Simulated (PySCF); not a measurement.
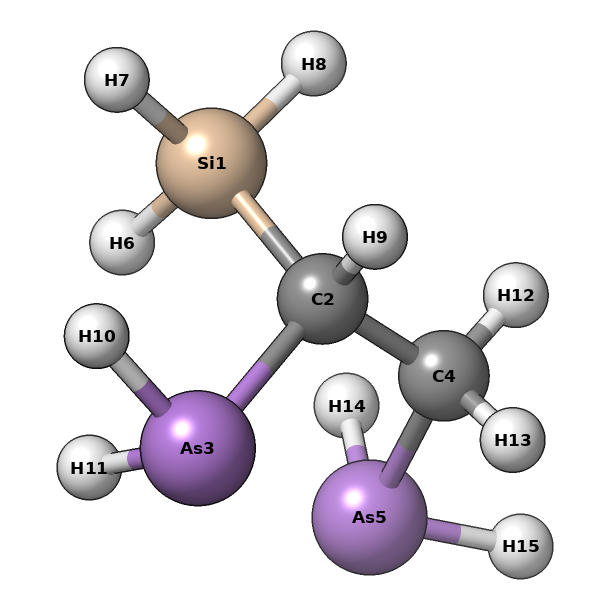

Computed geometry: GFN2-xTB optimisation. No frequency run is at hand to confirm it as a minimum. Method: B3LYP/pcJ-1 (pcSseg-1 on As) indirect spin-spin coupling, non-relativistic, gas phase (PySCF 2.14.0). Isotopes: 13C, 1H, 29Si.

Give the spin–spin coupling constants of these pairs, with the number of bonds between them: Si1/H7, Si1/C2, Si1/H8, Si1/H6, Si1/H9, Si1/H10, Si1/H13, Si1/H11, Si1/H12.

```json
{"pair": "Si1, H7", "bonds apart": "1", "J (Hz)": "−213.1"}
{"pair": "Si1, C2", "bonds apart": "1", "J (Hz)": "−48.0"}
{"pair": "Si1, H8", "bonds apart": "1", "J (Hz)": "−200.5"}
{"pair": "Si1, H6", "bonds apart": "1", "J (Hz)": "−216.8"}
{"pair": "Si1, H9", "bonds apart": "2", "J (Hz)": "4.8"}
{"pair": "Si1, H10", "bonds apart": "3", "J (Hz)": "−2.3"}
{"pair": "Si1, H13", "bonds apart": "3", "J (Hz)": "−16.8"}
{"pair": "Si1, H11", "bonds apart": "3", "J (Hz)": "−8.4"}
{"pair": "Si1, H12", "bonds apart": "3", "J (Hz)": "−4.0"}
```

The geometry is semi-empirical. Around As, Si such bond lengths and angles can be off by a tenth of an ångström or more and by several degrees, and values that hang on the shape move with them.

The PySCF run behind this (15 atoms in its input) needed 2.7 min on one thread of Arm Neoverse N1, with a peak memory of 1.2 GiB. The host was shared, so the time is rough.
